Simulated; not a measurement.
# The crystal structure of SbAs

SbAs, cubic, space group Fm3̄m (No. 225); a = 5.763 Å. Cell and atoms were relaxed with PBEsol.

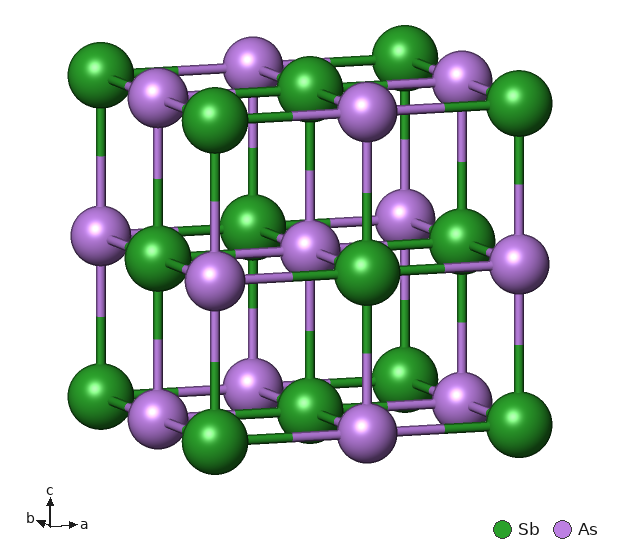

Each Sb has six As neighbours, 2.88 Å away, at the corners of a regular octahedron. Around each As lie six Sb, at the corners of a regular octahedron, 2.88 Å away. Taken together, the bonds run through the whole crystal in three dimensions.

The conventional cell holds 4 formula units in 191.4 Å³, which makes a density of 6.83 g/cm³. The structure was constructed for the calculation and doesn't come from an experiment.

The run (cell relaxation, PBEsol, SbAs, 2 atoms, k-mesh 12×12×12, cutoff 420 eV) took 3.2 s on 4 threads of Arm Neoverse V2, shared host.
